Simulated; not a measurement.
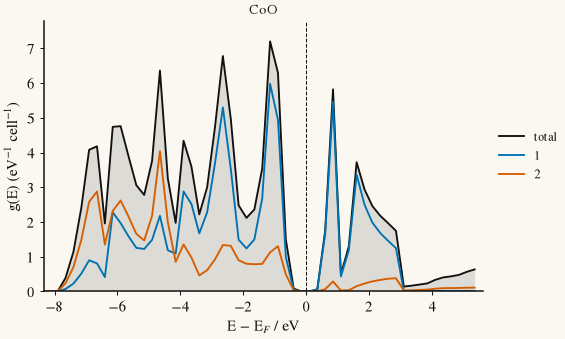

Density of states. Energies are counted from the Fermi level. The partial curves are projected on Löwdin-orthogonalised atomic shells.

Calculation on CoO, space group Fm-3m, 4 atoms in the cell; a = 3.08 Å, b = 3.08 Å, c = 4.36 Å, α = 90.00°, β = 90.00°, γ = 90.00°.

Method: DFT with r2SCAN, PAW plane waves, spin-polarised, 7×7×5 k mesh, 500 eV cutoff, Fermi-Dirac smearing of 0.015 eV.

Assign each number in the legend. The candidates: Co 3d, O 2p.

Answer. 1 is Co 3d; 2 is O 2p.

Is there a gap at the Fermi level, and how wide?

Answer. There is a gap; over the k points computed it is 0.79 eV.

Gaps of Fe, Co and Ni magnets come out somewhat low on these PAW datasets. This magnetic state lies 19 meV an atom above the lowest one found. The run kept no symmetry, so the electronic state (orbital or magnetic order) can be less symmetric than the lattice. The structure was built from a prototype or by substitution, so it need not be a known phase. The cell is at −12 GPa in this functional.

Time and hardware: the run behind this (4 atoms in its input) took 2.9 min of wall time on one thread (processor not recorded). The program was a development build.
